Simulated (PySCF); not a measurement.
# C2H2O2Pt: what the fields show

```xyz
7

Pt    0.1623    0.1623    0.0000
H     1.7699    0.3475    0.0000
H     0.3475    1.7699    0.0000
C    -1.7884    0.4144    0.0000
O    -2.9115    0.6693    0.0000
C     0.4144   -1.7884    0.0000
O     0.6693   -2.9115    0.0000
```

Core potentials replace the inner electrons of Pt.

All numbers below come from PySCF, RKS BP86, Pt def2-SVP with ECP60, H def2-SVP, C def2-SVP, O def2-SVP; non-relativistic Hamiltonian with scalar-relativistic core potentials where named; density fitting.

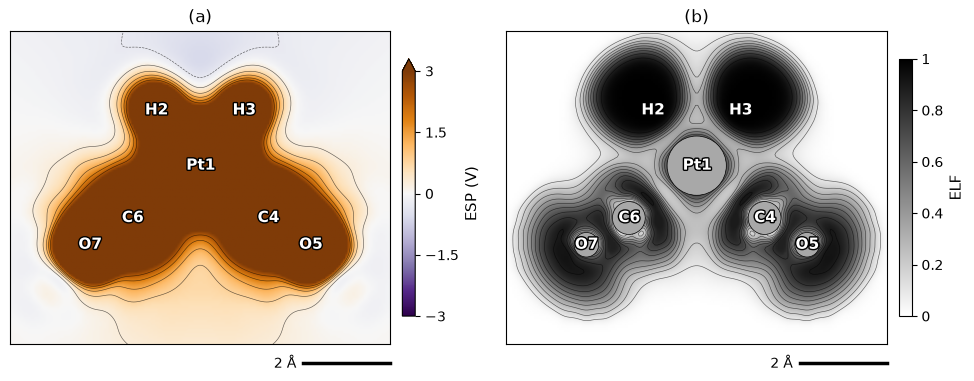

Figure 1. (a) molecular electrostatic potential; (b) ELF on the molecular plane. Grey discs cover the atomic cores in the ELF map.

Q: What do the fields say about this system?

A:
- The plane passes through Pt, H, C and O nuclei.
- C–O (1.15 Å): the ELF peaks at about 0.85 between the atoms (a short, multiple covalent bond).
- C–Pt (1.97 Å): the ELF peaks at about 0.90 in the valence shell of C, 0.6 Å from its nucleus, and is about 0.20 at the midpoint.
- Pt–H (1.62 Å): the ELF climbs to about 1 towards the hydrogen.
- The ELF also peaks beside O7 and O5, away from the bonds: lone-pair regions.
- In this plane, outside the dense part of the molecule, the potential is most negative (−0.6 V) near H2 and H3.

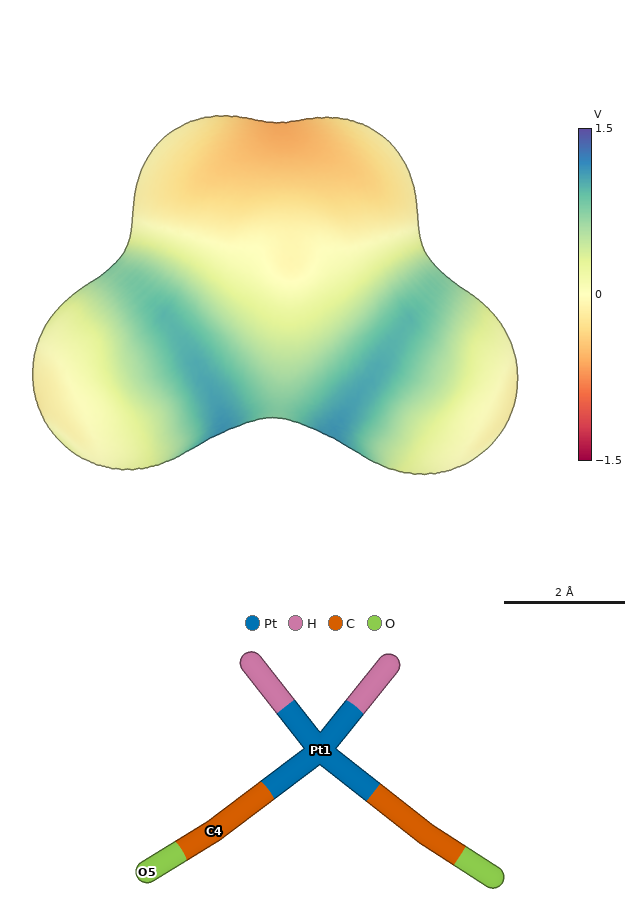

Figure 2. The molecular electrostatic potential painted on the density surface at 0.002 e/bohr³, seen across its widest extent; the colour scale runs from red (negative) to blue (positive). The bare structure is drawn below in the same view.

Q: Where is the surface potential most negative and most positive?

A: The most negative region (about −0.6 V, or −14 kcal/mol for a unit charge) lies over Pt1, the most positive (about +1.1 V, or +25 kcal/mol for a unit charge) over C4 and C6.

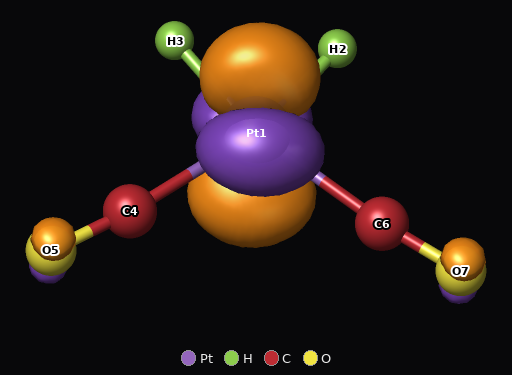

Figure 3. The HOMO−1 at ±0.2 Å⁻³ᐟ² (orange and purple are the two phases), seen at a tilt.

Q: Where does this orbital lie, and at what energy?

A: Its weight (Hirshfeld) is mainly on Pt1 (about 85 %). Its energy is −7.85 eV.

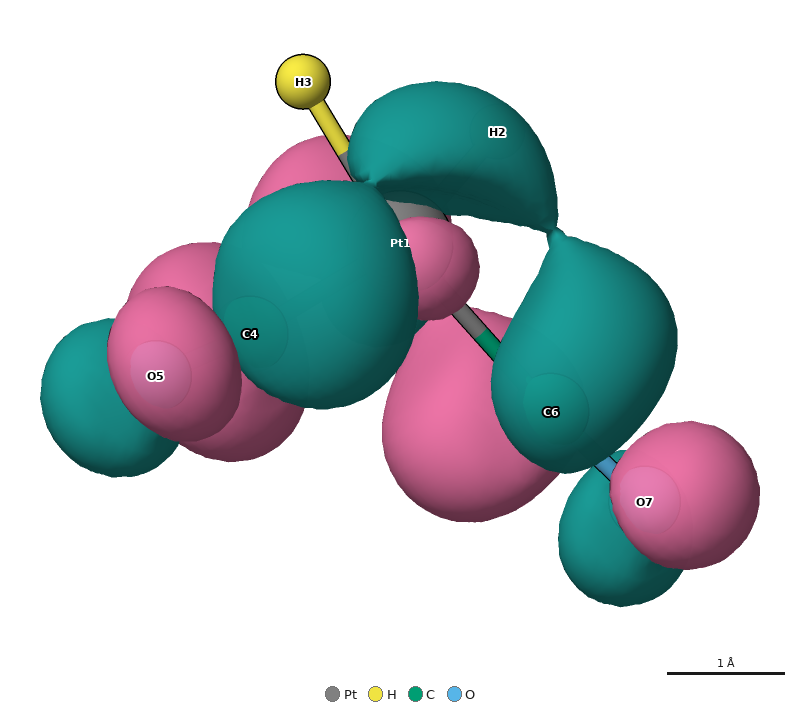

Figure 4. One frontier orbital at ±0.1 Å⁻³ᐟ² (teal and pink are the two phases), seen at a tilt.

Q: Which orbital is it: HOMO or LUMO?

A: The LUMO, at −3.31 eV. It lies mainly on Pt1 (about 25 %), C4 (about 25 %), C6 (about 25 %), O5 (about 15 %) and O7 (about 15 %); it changes sign across the molecular plane (π type); π-antibonding (a node) across Pt1–C4, Pt1–C6, C4–O5 and C6–O7.

Time and hardware: the PySCF run behind this (7 atoms in its input) took 9.4 s on 2 threads of Arm Neoverse V1. The host was shared with other jobs.
